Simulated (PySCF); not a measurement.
# Property calculation, with input and output: CH5FO2Si

CH5FO2Si, computed with BLYP/cc-pVDZ, RKS (PySCF 2.14.0).

The run did not end well. The geometry comes from this level: PBE0-D4/def2-TZVP.

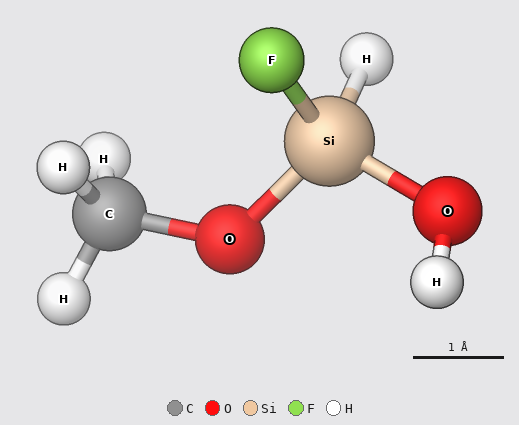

**Figure 1.** The input geometry (ball-and-stick view, seen at a tilt).

Input (calc.py):
```python
# CO[SiH](O)F
import numpy
from pyscf import gto, scf, dft, lo

mol = gto.M(
    atom='''
C     -1.550700     0.308900    -0.318800
O     -0.455700    -0.500500     0.056700
Si     1.106900    -0.069800    -0.026500
O      1.998600    -1.188900     0.731400
F      1.258900     1.360100     0.664200
H     -1.539500     0.516600    -1.393800
H     -1.548300     1.258000     0.224900
H     -2.467800    -0.231000    -0.080400
H      1.617100     0.065000    -1.399200
H      1.663300    -1.569600     1.544600
''',
    basis='cc-pvdz',
    spin=0,
    max_memory=40,
    charge=0,
    verbose=3,
)

mf = dft.RKS(mol)
mf.xc = 'blyp'
mf.max_cycle = 60
mf.conv_tol = 1e-08
mf.direct_scf_tol = 1e-05
mf.grids.level = 4
mf.kernel()

e_tot = mf.e_tot
print(f'total energy: {e_tot:.8f} hartree')
mf.analyze()
quad = mf.quad_moment()
occ = mf.mo_coeff[:, mf.mo_occ > 0]
iaos = lo.vec_lowdin(lo.iao.iao(mol, occ), mf.get_ovlp())
c = iaos.T @ mf.get_ovlp() @ occ
pop_iao, q_iao = scf.hf.mulliken_pop(lo.iao.reference_mol(mol), (c * mf.mo_occ[mf.mo_occ > 0]) @ c.T, numpy.eye(c.shape[0]), verbose=0)
print('IAO charges', numpy.round(q_iao, 4))
```

Machine: 1 thread of Arm Neoverse V2, 24 GiB of memory available, shared host.

Launched with:
```bash
OMP_NUM_THREADS=1 python calc.py
```

Log:
```
SCF not converged.
SCF energy = -580.962337128808
total energy: -580.96233713 hartree
**** MO energy ****
MO #1   energy= -65.562282384115   occ= 2
MO #2   energy= -24.2825230419003  occ= 2
MO #3   energy= -18.7959208622316  occ= 2
MO #4   energy= -18.7913493722238  occ= 2
MO #5   energy= -9.9781832034984   occ= 2
MO #6   energy= -5.12307127095929  occ= 2
MO #7   energy= -3.54435866548892  occ= 2
MO #8   energy= -3.54312825314643  occ= 2
MO #9   energy= -3.540357554697    occ= 2
MO #10  energy= -1.06819695930482  occ= 2
MO #11  energy= -0.933762972905303 occ= 2
MO #12  energy= -0.914035828096909 occ= 2
MO #13  energy= -0.624677137149861 occ= 2
MO #14  energy= -0.51375420050967  occ= 2
MO #15  energy= -0.455019778343363 occ= 2
MO #16  energy= -0.421881668779951 occ= 2
MO #17  energy= -0.406917005407011 occ= 2
MO #18  energy= -0.398694067226606 occ= 2
MO #19  energy= -0.372503367021613 occ= 2
MO #20  energy= -0.349985078937638 occ= 2
MO #21  energy= -0.317473391273344 occ= 2
MO #22  energy= -0.310449996083271 occ= 2
MO #23  energy= -0.282435060471177 occ= 2
MO #24  energy= -0.2640934595064   occ= 2
MO #25  energy= -0.245867246752837 occ= 2
MO #26  energy= 0.02062551291161   occ= 0
MO #27  energy= 0.0404511047704008 occ= 0
MO #28  energy= 0.0582506288899483 occ= 0
MO #29  energy= 0.0785286928786197 occ= 0
MO #30  energy= 0.103084871079648  occ= 0
MO #31  energy= 0.105148967073608  occ= 0
MO #32  energy= 0.116837578223024  occ= 0
MO #33  energy= 0.132475660787363  occ= 0
MO #34  energy= 0.169592867184702  occ= 0
MO #35  energy= 0.250852893587179  occ= 0
MO #36  energy= 0.313899008477573  occ= 0
MO #37  energy= 0.31824443643986   occ= 0
MO #38  energy= 0.349922590312637  occ= 0
MO #39  energy= 0.379545764303412  occ= 0
MO #40  energy= 0.416959750915765  occ= 0
MO #41  energy= 0.419904714331994  occ= 0
MO #42  energy= 0.44095683863471   occ= 0
MO #43  energy= 0.468042365062669  occ= 0
MO #44  energy= 0.534068369260734  occ= 0
MO #45  energy= 0.576856966209968  occ= 0
MO #46  energy= 0.578943628969891  occ= 0
MO #47  energy= 0.596048030850534  occ= 0
MO #48  energy= 0.619929808799244  occ= 0
MO #49  energy= 0.716374319396198  occ= 0
MO #50  energy= 0.727927899796022  occ= 0
MO #51  energy= 0.775509312779314  occ= 0
MO #52  energy= 0.874537707533102  occ= 0
MO #53  energy= 0.884187285628007  occ= 0
MO #54  energy= 0.935864714285156  occ= 0
MO #55  energy= 0.979839551387752  occ= 0
MO #56  energy= 1.02133077119495   occ= 0
MO #57  energy= 1.07775768729199   occ= 0
MO #58  energy= 1.10681135969074   occ= 0
MO #59  energy= 1.13327669023787   occ= 0
MO #60  energy= 1.20820809746173   occ= 0
MO #61  energy= 1.2228762691285    occ= 0
MO #62  energy= 1.24658726775365   occ= 0
MO #63  energy= 1.31179377772303   occ= 0
MO #64  energy= 1.33203198714624   occ= 0
MO #65  energy= 1.351101684366     occ= 0
MO #66  energy= 1.42265023362524   occ= 0
MO #67  energy= 1.44401950073594   occ= 0
MO #68  energy= 1.4907847543671    occ= 0
MO #69  energy= 1.54945131446711   occ= 0
MO #70  energy= 1.55525529051935   occ= 0
MO #71  energy= 1.60548163734055   occ= 0
MO #72  energy= 1.61610091277801   occ= 0
MO #73  energy= 1.64767946669695   occ= 0
MO #74  energy= 1.77799920196882   occ= 0
MO #75  energy= 1.79941982659246   occ= 0
MO #76  energy= 1.89973921317083   occ= 0
MO #77  energy= 1.97428579453208   occ= 0
MO #78  energy= 2.00309927975914   occ= 0
MO #79  energy= 2.05942778995091   occ= 0
MO #80  energy= 2.06882834179683   occ= 0
MO #81  energy= 2.21403883187576   occ= 0
MO #82  energy= 2.30434036698607   occ= 0
MO #83  energy= 2.31548408641995   occ= 0
MO #84  energy= 2.3614107857154    occ= 0
MO #85  energy= 2.60109583787319   occ= 0
MO #86  energy= 2.67300060047388   occ= 0
MO #87  energy= 2.71980552100395   occ= 0
MO #88  energy= 2.76669458486811   occ= 0
MO #89  energy= 2.83113489211093   occ= 0
MO #90  energy= 2.89561296023847   occ= 0
MO #91  energy= 2.990407445659     occ= 0
MO #92  energy= 3.06220416357282   occ= 0
MO #93  energy= 3.08531258187436   occ= 0
MO #94  energy= 3.49630720974087   occ= 0
MO #95  energy= 3.50046307181734   occ= 0
MO #96  energy= 3.53924094621141   occ= 0
MO #97  energy= 3.56860886407041   occ= 0
MO #98  energy= 3.57938649601603   occ= 0
MO #99  energy= 3.77596646641928   occ= 0
 ** Mulliken atomic charges  **
charge of    0C =     -0.06836
charge of    1O =     -0.58907
charge of    2Si =      1.30501
charge of    3O =     -0.67118
charge of    4F =     -0.45636
charge of    5H =      0.09034
charge of    6H =      0.09441
charge of    7H =      0.10924
charge of    8H =     -0.14591
charge of    9H =      0.33185
Dipole moment(X, Y, Z, Debye): -1.57011, -0.44639,  0.25768
Traceless quadrupole moment (Debye*A):

IAO charges [-0.1856 -0.6173  1.4728 -0.741  -0.5108  0.1243  0.1296  0.1469 -0.1786
  0.3598]
```

Outcome:

- outcome: not converged
- total energy: −580.962337 hartree
- basis functions: 99
- HOMO: −6.69 eV
- LUMO: 0.56 eV
- dipole moment: 1.65 D
- wall time: 1.8 min
- peak memory: 0.14 GiB

What went wrong:

The run did not converge. Its last values are not results.
